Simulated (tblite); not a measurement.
C3H10OSi2: geometry relaxation (part 1 of 2)

C3H10OSi2, computed with GFN2-xTB geometry optimisation, gas phase (tblite 0.8.0).

It belongs to a series of runs on one base structure; here: SiH2 inserted into a O-C bond.

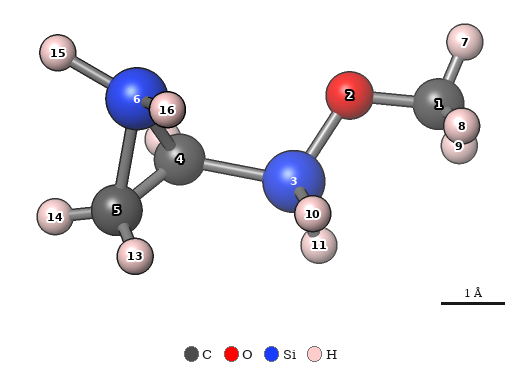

The starting structure (ball-and-stick view, seen at a tilt; atoms are numbered from 1 in the order of the input). Bond lengths as drawn: C–C 1.50 Å, C–H 1.07 to 1.10 Å, C–O 1.43 Å, C–Si 1.82 to 1.92 Å, H–Si 1.48 to 1.50 Å and O–Si 1.67 Å.

## Key numbers

```json
{"quantity": "outcome", "value": "converged"}
{"quantity": "total energy", "value": "−517.8426 eV"}
{"quantity": "hardware", "value": "1 CPU thread, shared host"}
{"quantity": "wall time", "value": "2.9 s"}
{"quantity": "peak memory", "value": "0.18 GiB"}
```

## Input
```
{"job": {"kind": "relax", "xc": "GFN2-xTB", "basis": "xTB"}, "charge": 0, "multiplicity": 1}
C      2.956800     0.639400    -0.186400
O      1.545600     0.644300    -0.439700
Si     0.634000    -0.526900     0.322000
C     -1.150800    -0.455300    -0.253400
C     -2.258100    -0.908600     0.654900
Si    -2.057300     0.983200     0.397500
H      3.391100     1.472000    -0.754300
H      3.172500     0.810300     0.880400
H      3.419000    -0.291300    -0.528800
H      0.725600    -0.331800     1.788800
H      1.198600    -1.851400    -0.002100
H     -1.262200    -0.648000    -1.303900
H     -2.074100    -1.201700     1.680400
H     -3.168400    -1.277800     0.204200
H     -3.287000     1.436000    -0.292100
H     -1.793000     1.516400     1.770700
```

The first line tells a small driver script what to run in tblite; the rest is the geometry in Å.

Run as:
```bash
OMP_NUM_THREADS=1 python <driver script> task.json out
```

## The program's output
```
step      E/eV     max force
  0    -517.24485    2.557
  1    -517.40237    1.160
  2    -517.50076    0.637
  3    -517.54444    0.721
  4    -517.59596    0.764
  5    -517.65558    0.913
  6    -517.70639    0.664
  7    -517.73474    0.365
  8    -517.75354    0.286
  9    -517.76746    0.405
 10    -517.78325    0.447
 11    -517.79619    0.291
 12    -517.80389    0.215
 13    -517.80864    0.171
 14    -517.81276    0.225
 15    -517.81598    0.168
 16    -517.81828    0.126
 17    -517.82033    0.119
 18    -517.82242    0.120
 19    -517.82432    0.116
 20    -517.82593    0.106
 21    -517.82742    0.101
 22    -517.82902    0.103
 23    -517.83064    0.102
 24    -517.83190    0.088
 25    -517.83275    0.059
 26    -517.83344    0.070
 27    -517.83403    0.064
 28    -517.83448    0.065
 29    -517.83479    0.049
 30    -517.83503    0.038
 31    -517.83525    0.044
 32    -517.83549    0.056
 33    -517.83575    0.053
 34    -517.83607    0.048
 35    -517.83644    0.064
 36    -517.83680    0.063
 37    -517.83712    0.056
 38    -517.83740    0.049
 39    -517.83765    0.040
 40    -517.83782    0.027
 41    -517.83793    0.025
 42    -517.83801    0.024
 43    -517.83808    0.025
 44    -517.83815    0.022
 45    -517.83823    0.029
 46    -517.83834    0.041
 47    -517.83848    0.041
 48    -517.83862    0.041
 49    -517.83875    0.040
 50    -517.83886    0.030
 51    -517.83897    0.035
 52    -517.83909    0.035
 53    -517.83920    0.032
 54    -517.83927    0.026
 55    -517.83933    0.019
 56    -517.83938    0.019
 57    -517.83943    0.016
 58    -517.83947    0.015
 59    -517.83951    0.020
 60    -517.83955    0.018
 61    -517.83960    0.018
 62    -517.83964    0.019
 63    -517.83968    0.020
 64    -517.83974    0.031
 65    -517.83983    0.035
 66    -517.83996    0.029
 67    -517.84008    0.024
 68    -517.84016    0.018
 69    -517.84020    0.016
 70    -517.84025    0.017
 71    -517.84032    0.023
 72    -517.84040    0.022
 73    -517.84045    0.012
 74    -517.84047    0.011
 75    -517.84049    0.010
 76    -517.84051    0.014
 77    -517.84056    0.020
 78    -517.84064    0.023
 79    -517.84071    0.018
 80    -517.84075    0.016
 81    -517.84079    0.016
 82    -517.84082    0.016
 83    -517.84087    0.017
 84    -517.84092    0.018
 85    -517.84095    0.018
 86    -517.84100    0.016
 87    -517.84107    0.020
 88    -517.84118    0.028
 89    -517.84129    0.025
 90    -517.84138    0.016
 91    -517.84142    0.017
 92    -517.84147    0.017
 93    -517.84156    0.027
 94    -517.84170    0.032
 95    -517.84187    0.038
 96    -517.84203    0.034
 97    -517.84220    0.033
 98    -517.84234    0.030
 99    -517.84245    0.024
100    -517.84250    0.012
101    -517.84253    0.011
102    -517.84255    0.014
103    -517.84257    0.013
104    -517.84260    0.009
```

## Trajectory as extended XYZ (Å, eV, eV/Å), 30 of the 105 frames kept, from step=0 to step=104
```
16
Properties=species:S:1:pos:R:3:forces:R:3 step=0 energy=-517.24485
C     2.9568    0.6394   -0.1864   -0.6370   0.5330  -0.2730
O     1.5456    0.6443   -0.4397    0.5180  -0.8630   0.7660
Si    0.6340   -0.5269    0.3220    0.3780   0.0130  -0.0430
C    -1.1508   -0.4553   -0.2534    1.5390  -0.6920  -0.3760
C    -2.2581   -0.9086    0.6549   -0.5670   1.0190   0.2600
Si   -2.0573    0.9832    0.3975   -1.7790   1.2720   1.3250
H     3.3911    1.4720   -0.7543   -0.1480  -0.1470   0.0580
H     3.1725    0.8103    0.8804   -0.1570  -0.2280  -0.3370
H     3.4190   -0.2913   -0.5288   -0.1740   0.0830   0.1780
H     0.7256   -0.3318    1.7888    0.0030  -0.0020  -0.2500
H     1.1986   -1.8514   -0.0021    0.0380   0.0620   0.0470
H    -1.2622   -0.6480   -1.3039   -0.1820  -0.2210  -0.2360
H    -2.0741   -1.2017    1.6804    0.2240  -0.5010  -0.4750
H    -3.1684   -1.2778    0.2042    0.3570  -0.4960   0.0680
H    -3.2870    1.4360   -0.2921    0.5470   0.1220   0.1390
H    -1.7930    1.5164    1.7707    0.0410   0.0470  -0.8490
16
Properties=species:S:1:pos:R:3:forces:R:3 step=4 energy=-517.59596
C     2.9384    0.6530   -0.1965    0.0250  -0.0140   0.0290
O     1.5619    0.5912   -0.3949   -0.1770   0.0890  -0.1360
Si    0.6583   -0.5530    0.3349   -0.3370  -0.1650  -0.0140
C    -1.1130   -0.4338   -0.2553   -0.3360   0.4760   0.1230
C    -2.2866   -0.8260    0.6693    0.1590  -0.7450  -0.0560
Si   -2.1540    0.9970    0.4634    0.0660   0.2310  -0.1680
H     3.3719    1.4758   -0.7626   -0.1700   0.0730  -0.0890
H     3.1614    0.7940    0.8582    0.0830   0.0700   0.1890
H     3.4035   -0.2769   -0.5123    0.1480  -0.1590  -0.0920
H     0.7279   -0.3324    1.7757    0.0330  -0.0370   0.2170
H     1.2121   -1.8598    0.0029    0.1430  -0.2780   0.0170
H    -1.2759   -0.6644   -1.3070    0.0060   0.0590   0.2330
H    -2.0473   -1.2553    1.6275    0.2030  -0.2340  -0.0130
H    -3.1205   -1.3315    0.2065    0.1540  -0.2450  -0.1280
H    -3.2690    1.4756   -0.3035   -0.1670   0.4120  -0.2340
H    -1.7767    1.5555    1.7319    0.1660   0.4660   0.1250
16
Properties=species:S:1:pos:R:3:forces:R:3 step=7 energy=-517.73474
C     2.9321    0.6512   -0.1969   -0.1920  -0.0710   0.0290
O     1.5466    0.5591   -0.3782   -0.0010  -0.0400  -0.0540
Si    0.6372   -0.5966    0.3474   -0.0290   0.2100  -0.0750
C    -1.1363   -0.3486   -0.2420    0.1820  -0.3010   0.0960
C    -2.2847   -0.8411    0.6732    0.2310  -0.2110  -0.1000
Si   -2.2207    1.0134    0.4923   -0.0770   0.1030   0.0820
H     3.3291    1.4884   -0.7815   -0.1830  -0.1500   0.0950
H     3.1628    0.7917    0.8616    0.0450   0.1270  -0.0010
H     3.4088   -0.2789   -0.5103    0.1010   0.0110  -0.1110
H     0.7339   -0.3410    1.7923   -0.0220  -0.1690   0.0550
H     1.2400   -1.9027    0.0115   -0.1540   0.0220   0.0940
H    -1.2862   -0.6634   -1.2712   -0.0030   0.2930   0.0030
H    -1.9936   -1.3337    1.5820    0.1530  -0.0130   0.2610
H    -3.0574   -1.4128    0.1872   -0.0740  -0.0680  -0.2010
H    -3.2772    1.5685   -0.3443    0.1140   0.1240   0.0960
H    -1.7420    1.6556    1.7151   -0.0920   0.1330  -0.2670
16
Properties=species:S:1:pos:R:3:forces:R:3 step=11 energy=-517.79619
C     2.9115    0.6355   -0.1919    0.1250   0.0540  -0.0540
O     1.5368    0.5424   -0.3845   -0.0110  -0.0250   0.0160
Si    0.6339   -0.5927    0.3545    0.0110  -0.1240   0.1300
C    -1.1263   -0.3513   -0.2224   -0.0760   0.1200  -0.0730
C    -2.2578   -0.8829    0.6704   -0.0930   0.0930   0.0670
Si   -2.2495    0.9975    0.5077    0.0960  -0.2710  -0.0440
H     3.2787    1.4729   -0.7773    0.0460   0.1500  -0.1180
H     3.1654    0.8100    0.8584   -0.0910  -0.0670  -0.0220
H     3.4230   -0.2731   -0.5252   -0.0650   0.0050   0.0530
H     0.7312   -0.3799    1.8064   -0.0070  -0.0760   0.0470
H     1.2150   -1.9105    0.0358   -0.1060  -0.0220   0.0460
H    -1.2886   -0.6029   -1.2637    0.0580   0.1210  -0.0780
H    -1.9506   -1.3603    1.5951   -0.0830   0.0590  -0.1260
H    -3.0266   -1.4517    0.1533    0.1700   0.0060   0.1320
H    -3.2574    1.6290   -0.3403    0.1050  -0.0610   0.1020
H    -1.7463    1.7270    1.6619   -0.0770   0.0390  -0.0790
16
Properties=species:S:1:pos:R:3:forces:R:3 step=14 energy=-517.81276
C     2.9126    0.6391   -0.1977   -0.0500   0.0570  -0.0410
O     1.5347    0.5310   -0.3818    0.0040  -0.0320   0.0330
Si    0.6332   -0.6003    0.3674   -0.0530   0.0210  -0.0200
C    -1.1231   -0.3446   -0.2235    0.0480   0.0120  -0.0180
C    -2.2561   -0.8860    0.6737    0.0900  -0.0360  -0.0960
Si   -2.2531    0.9775    0.5124    0.0520   0.2190   0.0040
H     3.2675    1.4824   -0.7876    0.0300   0.0390  -0.0390
H     3.1566    0.8089    0.8542   -0.0160  -0.0020  -0.0080
H     3.4212   -0.2708   -0.5248    0.0050   0.0000  -0.0070
H     0.7294   -0.4010    1.8176   -0.0030  -0.0380   0.0960
H     1.1951   -1.9181    0.0485   -0.0450  -0.1300   0.0140
H    -1.2829   -0.5708   -1.2715    0.0560   0.0360  -0.0260
H    -1.9444   -1.3640    1.5892    0.0010  -0.0100   0.0610
H    -3.0028   -1.4670    0.1550   -0.0720  -0.0980   0.0070
H    -3.2387    1.6401   -0.3274   -0.0190  -0.0590  -0.0050
H    -1.7569    1.7528    1.6344   -0.0290   0.0220   0.0450
16
Properties=species:S:1:pos:R:3:forces:R:3 step=18 energy=-517.82242
C     2.9077    0.6467   -0.2061    0.0080  -0.0370   0.0240
O     1.5312    0.5202   -0.3767   -0.0270  -0.0030  -0.0080
Si    0.6312   -0.6077    0.3780    0.0550  -0.0700   0.0400
C    -1.1148   -0.3364   -0.2277    0.0070   0.0100   0.0120
C    -2.2442   -0.8914    0.6620   -0.0640   0.0660   0.0310
Si   -2.2412    0.9864    0.5129   -0.0020  -0.0960   0.0000
H     3.2622    1.4919   -0.7989   -0.0550  -0.0380   0.0200
H     3.1491    0.8113    0.8471    0.0310   0.0570  -0.0140
H     3.4204   -0.2643   -0.5275    0.0110   0.0380  -0.0380
H     0.7268   -0.4241    1.8379   -0.0030  -0.0240  -0.0480
H     1.1686   -1.9438    0.0619   -0.0530  -0.0050   0.0300
H    -1.2667   -0.5413   -1.2817    0.0430   0.0000   0.0080
H    -1.9395   -1.3625    1.5897    0.0330   0.0660  -0.0950
H    -2.9956   -1.4897    0.1589    0.0560   0.0640   0.0050
H    -3.2348    1.6366   -0.3238   -0.0410  -0.0350  -0.0440
H    -1.7681    1.7769    1.6322    0.0010   0.0070   0.0760
16
Properties=species:S:1:pos:R:3:forces:R:3 step=22 energy=-517.82902
C     2.9025    0.6474   -0.2081    0.0030   0.0160  -0.0100
O     1.5259    0.5088   -0.3714    0.0370  -0.0560   0.0350
Si    0.6358   -0.6237    0.3884   -0.0750   0.0250  -0.0360
C    -1.1044   -0.3303   -0.2274   -0.0180   0.0410   0.0190
C    -2.2438   -0.8799    0.6549    0.0590  -0.0160  -0.0120
Si   -2.2338    0.9912    0.5152   -0.0280   0.0990   0.0080
H     3.2471    1.4922   -0.8040   -0.0580   0.0380  -0.0350
H     3.1522    0.8259    0.8403    0.0170  -0.0050   0.0100
H     3.4237   -0.2536   -0.5385    0.0160  -0.0260   0.0070
H     0.7253   -0.4444    1.8445    0.0210  -0.0050   0.0240
H     1.1394   -1.9691    0.0768    0.0160  -0.0400   0.0010
H    -1.2433   -0.5240   -1.2861    0.0050  -0.0010   0.0380
H    -1.9280   -1.3461    1.5761    0.0390  -0.0110   0.0630
H    -2.9865   -1.4901    0.1597   -0.0240   0.0500  -0.0690
H    -3.2409    1.6183   -0.3308    0.0350  -0.0350   0.0120
H    -1.7788    1.7863    1.6486   -0.0450  -0.0730  -0.0540
16
Properties=species:S:1:pos:R:3:forces:R:3 step=25 energy=-517.83275
C     2.9008    0.6479   -0.2100    0.0100   0.0090  -0.0170
O     1.5259    0.4921   -0.3635    0.0260  -0.0290   0.0150
Si    0.6303   -0.6351    0.3937    0.0460  -0.0090   0.0340
C    -1.1017   -0.3165   -0.2233    0.0370   0.0130  -0.0140
C    -2.2379   -0.8740    0.6519    0.0240  -0.0190   0.0110
Si   -2.2365    0.9986    0.5182    0.0000  -0.0240  -0.0220
H     3.2242    1.4972   -0.8127   -0.0290   0.0080  -0.0180
H     3.1573    0.8357    0.8367    0.0050  -0.0330  -0.0360
H     3.4289   -0.2492   -0.5450    0.0130   0.0240   0.0360
H     0.7274   -0.4603    1.8508    0.0090  -0.0040   0.0140
H     1.1218   -1.9903    0.0882   -0.0090   0.0200  -0.0040
H    -1.2283   -0.5105   -1.2821   -0.0420   0.0100  -0.0170
H    -1.9120   -1.3391    1.5709   -0.0270  -0.0260   0.0420
H    -2.9768   -1.4835    0.1496   -0.0180   0.0370  -0.0200
H    -3.2402    1.6074   -0.3359   -0.0360   0.0230  -0.0410
H    -1.7908    1.7886    1.6505   -0.0090  -0.0010   0.0370
16
Properties=species:S:1:pos:R:3:forces:R:3 step=29 energy=-517.83479
C     2.9022    0.6496   -0.2137    0.0030  -0.0040  -0.0010
O     1.5296    0.4805   -0.3587   -0.0060   0.0070  -0.0180
Si    0.6335   -0.6412    0.4011   -0.0110   0.0040   0.0030
C    -1.0949   -0.3109   -0.2228   -0.0110  -0.0220   0.0170
C    -2.2314   -0.8721    0.6519   -0.0120   0.0160  -0.0050
Si   -2.2370    1.0001    0.5155   -0.0070   0.0170   0.0040
H     3.2093    1.5017   -0.8207    0.0080  -0.0050  -0.0060
H     3.1623    0.8365    0.8309    0.0160   0.0200   0.0090
H     3.4362   -0.2443   -0.5437    0.0380   0.0020  -0.0230
H     0.7305   -0.4681    1.8574    0.0090  -0.0010   0.0270
H     1.1120   -1.9980    0.0923    0.0090  -0.0140  -0.0040
H    -1.2275   -0.5030   -1.2822   -0.0040   0.0050   0.0160
H    -1.9119   -1.3381    1.5742   -0.0380  -0.0170  -0.0260
H    -2.9754   -1.4703    0.1427    0.0120  -0.0030   0.0120
H    -3.2448    1.6022   -0.3441    0.0160   0.0040   0.0030
H    -1.8005    1.7844    1.6580   -0.0220  -0.0080  -0.0070
16
Properties=species:S:1:pos:R:3:forces:R:3 step=32 energy=-517.83549
C     2.9036    0.6495   -0.2153    0.0080   0.0030  -0.0050
O     1.5306    0.4765   -0.3591    0.0260  -0.0220   0.0140
Si    0.6344   -0.6435    0.4052    0.0000   0.0070  -0.0050
C    -1.0937   -0.3110   -0.2200   -0.0050   0.0170   0.0150
C    -2.2318   -0.8692    0.6519   -0.0250  -0.0160  -0.0020
Si   -2.2387    1.0016    0.5150    0.0110   0.0150  -0.0010
H     3.2051    1.5024   -0.8245    0.0130  -0.0080   0.0040
H     3.1663    0.8393    0.8290   -0.0030   0.0130  -0.0190
H     3.4444   -0.2413   -0.5462   -0.0020   0.0160  -0.0120
H     0.7333   -0.4709    1.8633    0.0070  -0.0030  -0.0100
H     1.1102   -2.0019    0.0933    0.0030   0.0060   0.0070
H    -1.2287   -0.4998   -1.2798    0.0140  -0.0030   0.0170
H    -1.9179   -1.3417    1.5714   -0.0090  -0.0060   0.0230
H    -2.9731   -1.4667    0.1414   -0.0380  -0.0260  -0.0310
H    -3.2446    1.6027   -0.3477    0.0180   0.0030   0.0050
H    -1.8069    1.7830    1.6603   -0.0170   0.0020   0.0010
16
Properties=species:S:1:pos:R:3:forces:R:3 step=36 energy=-517.83680
C     2.9095    0.6503   -0.2208    0.0110   0.0110  -0.0100
O     1.5385    0.4618   -0.3569   -0.0080   0.0050  -0.0050
Si    0.6364   -0.6482    0.4139    0.0100  -0.0200   0.0050
C    -1.0924   -0.3081   -0.2093    0.0030  -0.0240   0.0040
C    -2.2403   -0.8688    0.6508   -0.0060  -0.0120  -0.0090
Si   -2.2394    1.0049    0.5146   -0.0280  -0.0470   0.0320
H     3.1993    1.5039   -0.8333    0.0040   0.0320  -0.0200
H     3.1746    0.8499    0.8204    0.0090  -0.0090   0.0060
H     3.4616   -0.2314   -0.5557   -0.0110  -0.0200   0.0110
H     0.7411   -0.4794    1.8725    0.0020   0.0060  -0.0220
H     1.1050   -2.0086    0.0988   -0.0030   0.0040   0.0110
H    -1.2251   -0.4918   -1.2700    0.0280  -0.0080  -0.0030
H    -1.9341   -1.3485    1.5709   -0.0230   0.0310  -0.0090
H    -2.9775   -1.4659    0.1299    0.0060   0.0160  -0.0050
H    -3.2387    1.6055   -0.3542    0.0030   0.0160  -0.0140
H    -1.8262    1.7833    1.6666    0.0010   0.0200   0.0280
16
Properties=species:S:1:pos:R:3:forces:R:3 step=39 energy=-517.83765
C     2.9147    0.6527   -0.2255   -0.0150   0.0010  -0.0010
O     1.5437    0.4539   -0.3559   -0.0090   0.0260  -0.0160
Si    0.6392   -0.6523    0.4184   -0.0040   0.0170  -0.0180
C    -1.0912   -0.3099   -0.2020   -0.0010  -0.0050   0.0000
C    -2.2474   -0.8702    0.6486    0.0230  -0.0030  -0.0150
Si   -2.2431    1.0021    0.5190   -0.0210   0.0260   0.0190
H     3.1980    1.5083   -0.8406   -0.0150  -0.0080   0.0010
H     3.1808    0.8551    0.8151    0.0130  -0.0060  -0.0030
H     3.4697   -0.2276   -0.5600   -0.0040  -0.0060   0.0080
H     0.7463   -0.4826    1.8742    0.0040   0.0120   0.0210
H     1.1024   -2.0118    0.1034    0.0120  -0.0380   0.0000
H    -1.2182   -0.4896   -1.2644    0.0170  -0.0040  -0.0020
H    -1.9484   -1.3477    1.5710   -0.0180  -0.0020   0.0100
H    -2.9824   -1.4635    0.1214    0.0040  -0.0010  -0.0040
H    -3.2334    1.6080   -0.3591    0.0220   0.0030   0.0060
H    -1.8384    1.7842    1.6745   -0.0090  -0.0120  -0.0050
16
Properties=species:S:1:pos:R:3:forces:R:3 step=43 energy=-517.83808
C     2.9152    0.6534   -0.2279   -0.0060  -0.0030   0.0000
O     1.5443    0.4536   -0.3574   -0.0100  -0.0020   0.0080
Si    0.6411   -0.6530    0.4192    0.0050  -0.0100   0.0110
C    -1.0905   -0.3097   -0.1984    0.0080   0.0070   0.0020
C    -2.2489   -0.8715    0.6466   -0.0060   0.0030   0.0060
Si   -2.2466    1.0015    0.5226    0.0170  -0.0140  -0.0120
H     3.1951    1.5089   -0.8441   -0.0020  -0.0030  -0.0040
H     3.1853    0.8565    0.8117   -0.0080  -0.0010  -0.0010
H     3.4723   -0.2263   -0.5610   -0.0150  -0.0030  -0.0040
H     0.7498   -0.4820    1.8768    0.0050   0.0080  -0.0130
H     1.1031   -2.0167    0.1060   -0.0010   0.0170   0.0080
H    -1.2130   -0.4890   -1.2616    0.0020   0.0050   0.0030
H    -1.9582   -1.3486    1.5722   -0.0020  -0.0040  -0.0050
H    -2.9835   -1.4630    0.1163    0.0110  -0.0010  -0.0040
H    -3.2278    1.6114   -0.3612    0.0030   0.0090  -0.0050
H    -1.8454    1.7836    1.6782   -0.0040  -0.0070   0.0110
16
Properties=species:S:1:pos:R:3:forces:R:3 step=47 energy=-517.83848
C     2.9123    0.6532   -0.2307    0.0030   0.0040  -0.0060
O     1.5413    0.4534   -0.3560    0.0070  -0.0040   0.0020
Si    0.6438   -0.6556    0.4232   -0.0160   0.0160   0.0040
C    -1.0864   -0.3084   -0.1939   -0.0100  -0.0390   0.0050
C    -2.2507   -0.8716    0.6450    0.0120  -0.0040  -0.0150
Si   -2.2443    1.0008    0.5226   -0.0110   0.0290   0.0090
H     3.1903    1.5074   -0.8492    0.0020   0.0050  -0.0090
H     3.1869    0.8580    0.8073   -0.0150   0.0010   0.0050
H     3.4684   -0.2266   -0.5641   -0.0090  -0.0150  -0.0100
H     0.7558   -0.4780    1.8773    0.0070   0.0030   0.0300
H     1.1039   -2.0188    0.1123    0.0100  -0.0030   0.0010
H    -1.2053   -0.4859   -1.2578   -0.0040   0.0050   0.0010
H    -1.9685   -1.3508    1.5723    0.0160   0.0030  -0.0100
H    -2.9807   -1.4630    0.1087    0.0020   0.0010  -0.0090
H    -3.2191    1.6167   -0.3645    0.0050   0.0050  -0.0050
H    -1.8552    1.7781    1.6858    0.0010  -0.0080   0.0060
```

Hardware: one thread of Intel Xeon at 2.5 GHz. The machine was shared with other jobs.
